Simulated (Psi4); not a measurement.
# C3H8S2 (methyl ethyl disulfide) at wB97M-V/cc-pVDZ

Aim: the vertical singlet–triplet gap of C3H8S2 (methyl ethyl disulfide) at wB97M-V/cc-pVDZ, from 2 runs. 

The calculation is run with Psi4 1.11.

1 further run of the same task is left out (set aside as unsound or not needed).

## 1. The structure to begin with

The species is C3H8S2 (13 atoms), meant as a singlet with charge 0. SMILES: `CCSSC`. Geometry: relaxed at PBE0-D4/def2-TZVP. This is one conformer, not always the lowest.

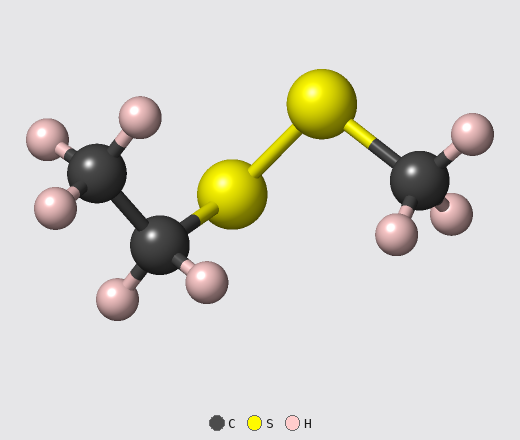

Viewed from a chosen angle; carbon dark grey, sulfur yellow, hydrogen pink.

## 2. A single-point energy at wB97M-V/cc-pVDZ

input.json

```json
{
 "schema_name": "qcschema_input",
 "schema_version": 1,
 "molecule": {
  "schema_name": "qcschema_molecule",
  "schema_version": 2,
  "symbols": ["C", "C", "S", "S", "C", "H", "H", "H", "H", "H", "H", "H", "H"],
  "geometry": [-1.42598733, -2.10024161, 3.01600289, 0.90064347, -1.94528407, 1.36513815, 0.24528645, -2.10288723, -1.99970819, -1.76387036, 1.08659252, -2.69248178, 0.65762469, 3.42229401, -3.25656503, -2.71043418, -0.53894989, 2.6040426, -2.44001437, -3.86845835, 2.69947377, -0.90517881, -1.99177134, 5.01287649, 2.16127977, -3.55589765, 1.67921063, 1.99403901, -0.23564885, 1.74232749, -0.32711159, 5.16783403, -3.75280711, 1.8636479, 2.8476283, -4.8223921, 1.78862578, 3.74902766, -1.5669609],
  "molecular_charge": 0,
  "molecular_multiplicity": 1,
  "fix_symmetry": "c1"
 },
 "driver": "energy",
 "model": {
  "method": "wb97m-v",
  "basis": "cc-pVDZ"
 },
 "keywords": {
  "puream": true,
  "e_convergence": 1e-09,
  "d_convergence": 1e-08,
  "scf_type": "pk",
  "dft_radial_points": 99,
  "dft_spherical_points": 590
 }
}
```

On the command line:

```sh
psi4 --qcschema input.json -n 1 --memory 1600MB
```

stdout:

```text
[...]
  Running in c1 symmetry.
[...]
  Nuclear repulsion =  299.650438285606810
[...]
  Multiplicity = 1
[...]
  Nalpha       = 29
  Nbeta        = 29
[...]
    Number of basis functions: 118
[...]
   @RKS iter   1:  -915.22470865628202   -3.14373e-01   4.77101e-03 ADIIS/DIIS
[...]
   @RKS iter  12:  -915.40380219192593   -2.11458e-11   9.75684e-09 DIIS
[...]
    Orbital Energies [Eh]
    ---------------------
    Doubly Occupied:
       1A    -89.207815     2A    -89.204901     3A    -10.386502
       4A    -10.381746     5A    -10.351975     6A     -8.128750
       7A     -8.126026     8A     -6.039805     9A     -6.037123
      10A     -6.035413    11A     -6.032555    12A     -6.028862
      13A     -6.026205    14A     -0.953233    15A     -0.896406
      16A     -0.823725    17A     -0.752884    18A     -0.680429
      19A     -0.572396    20A     -0.549048    21A     -0.531008
      22A     -0.524902    23A     -0.504512    24A     -0.471377
      25A     -0.460769    26A     -0.433720    27A     -0.403953
      28A     -0.328800    29A     -0.321476
[...]
  @RKS Final Energy:  -915.40380219192593
   => Energetics <=
    Nuclear Repulsion Energy =            299.6504382856068105
    One-Electron Energy =               -1854.8122712817996671
    Two-Electron Energy =                 692.2824641808199431
    DFT Exchange-Correlation Energy =     -52.7541275343963463
    Empirical Dispersion Energy =           0.0000000000000000
    VV10 Nonlocal Energy =                  0.2296941578435159
    Total Energy =                       -915.4038021919259336
[...]
 Multipole Moments:
 ------------------------------------------------------------------------------------
     Multipole            Electronic (a.u.)      Nuclear  (a.u.)        Total (a.u.)
 ------------------------------------------------------------------------------------
 L = 1.  Multiply by 2.5417464519 to convert [e a0] to [Debye]
 Dipole X            :         -1.9022070            2.3703750            0.4681681
 Dipole Y            :         -1.7795596            2.1869401            0.4073805
 Dipole Z            :         -6.1504519            6.6360677            0.4856158
 Magnitude           :                                                    0.7880120
[...]
```

The result, in JSON:

```text
{
 "driver": "energy",
 "model": {
  "method": "wb97m-v",
  "basis": "cc-pVDZ"
 },
 "success": true,
 "return_result": -915.4038021919259,
 "properties": {
  "calcinfo_nbasis": 118,
  "calcinfo_nmo": 118,
  "calcinfo_nalpha": 29,
  "calcinfo_nbeta": 29,
  "calcinfo_natom": 13,
  "nuclear_repulsion_energy": 299.6504382856068,
  "return_energy": -915.4038021919259,
  "scf_one_electron_energy": -1854.8122712817997,
  "scf_two_electron_energy": 692.2824641808199,
  "scf_vv10_energy": 0.22969415784351593,
  "scf_xc_energy": -52.754127534396346,
  "scf_dipole_moment": [0.4681680587603838, 0.40738050759902467, 0.48561577196332895],
  "scf_total_energy": -915.4038021919259,
  "scf_iterations": 12
 }
}
```

It took 5.6 min on 1 thread of Intel Xeon Platinum 8488C (Sapphire Rapids), shared host; peak memory 1 GiB.

## 3. The triplet

c3h8s2.py

```python
import psi4

psi4.set_memory('1600 MB')
psi4.set_num_threads(1)
psi4.core.set_output_file('run.log', False)

molecule = psi4.geometry("""
0 3
C     -0.754600    -1.111400     1.596000
C      0.476600    -1.029400     0.722400
S      0.129800    -1.112800    -1.058200
S     -0.933400     0.575000    -1.424800
C      0.348000     1.811000    -1.723300
H     -1.434300    -0.285200     1.378000
H     -1.291200    -2.047100     1.428500
H     -0.479000    -1.054000     2.652700
H      1.143700    -1.881700     0.888600
H      1.055200    -0.124700     0.922000
H     -0.173100     2.734700    -1.985900
H      0.986200     1.506900    -2.551900
H      0.946500     1.983900    -0.829200
units angstrom
symmetry c1
""")

psi4.set_options({
    'reference': 'uks',
    'puream': True,
    'e_convergence': 1e-09,
    'd_convergence': 1e-08,
    'scf_type': 'pk',
    'dft_radial_points': 99,
    'dft_spherical_points': 590,
    'maxiter': 200,
})

E = psi4.energy("wb97m-v/cc-pVDZ")
print('E =', round(E, 9))
```

On the command line:

```sh
python c3h8s2.py
```

run.log:

```text
[...]
  Running in c1 symmetry.
[...]
  Nuclear repulsion =  299.650437936266201
[...]
  Multiplicity = 3
[...]
  Nalpha       = 30
  Nbeta        = 28
[...]
    Number of basis functions: 118
[...]
   @UKS iter   1:  -915.05129270240434   -1.40957e-01   4.67707e-03 ADIIS/DIIS
[...]
   @UKS iter  23:  -915.23072000568720   -2.46700e-11   7.73775e-09 DIIS
[...]
   @S^2 Observed:                2.006548182E+00
[...]
    Orbital Energies [Eh]
    ---------------------
    Alpha Occupied:
       1A    -89.198413     2A    -89.194108     3A    -10.391522
       4A    -10.387479     5A    -10.360747     6A     -8.122350
       7A     -8.118243     8A     -6.032271     9A     -6.030537
      10A     -6.028279    11A     -6.026352    12A     -6.025932
      13A     -6.021833    14A     -0.960190    15A     -0.903032
      16A     -0.830944    17A     -0.759879    18A     -0.691709
      19A     -0.578003    20A     -0.557609    21A     -0.536754
      22A     -0.532896    23A     -0.513431    24A     -0.478978
      25A     -0.467215    26A     -0.443197    27A     -0.418715
      28A     -0.345174    29A     -0.342523    30A     -0.148061
    Alpha Virtual:
[...]
  @UKS Final Energy:  -915.23072000568720
   => Energetics <=
    Nuclear Repulsion Energy =            299.6504379362662007
    One-Electron Energy =               -1854.7741023351804870
    Two-Electron Energy =                 692.4284025748654585
    DFT Exchange-Correlation Energy =     -52.7650069356960358
    Empirical Dispersion Energy =           0.0000000000000000
    VV10 Nonlocal Energy =                  0.2295487540577222
    Total Energy =                       -915.2307200056872034
[...]
 Multipole Moments:
 ------------------------------------------------------------------------------------
     Multipole            Electronic (a.u.)      Nuclear  (a.u.)        Total (a.u.)
 ------------------------------------------------------------------------------------
 L = 1.  Multiply by 2.5417464519 to convert [e a0] to [Debye]
 Dipole X            :         -1.8286594            2.3703750            0.5417157
 Dipole Y            :         -1.7146027            2.1869401            0.4723374
 Dipole Z            :         -6.0375309            6.6360677            0.5985368
 Magnitude           :                                                    0.9353100
[...]
```

Standard output:

```text
E = -915.230720006
```

It took 11 min on 1 thread of Intel Xeon Platinum 8488C (Sapphire Rapids), shared host; peak memory 1 GiB.

## 4. What came out

At wB97M-V/cc-pVDZ:

```
                                        quantity          value
                           singlet: total energy  -915.40380 Eh
                          singlet: dipole moment         2.00 D
                            singlet: HOMO energy       -8.75 eV
                            singlet: LUMO energy        2.32 eV
                          singlet: HOMO–LUMO gap       11.07 eV
                           triplet: total energy  -915.23072 Eh
                          triplet: dipole moment         2.38 D
     triplet: HOMO energy (highest over α and β)       -4.03 eV
      triplet: LUMO energy (lowest over α and β)       -2.33 eV
                                   triplet: ⟨S²⟩          2.007
vertical energy of the triplet above the singlet       4.710 eV
```

At this shape the triplet lies 4.71 eV (109 kcal/mol) above the singlet.
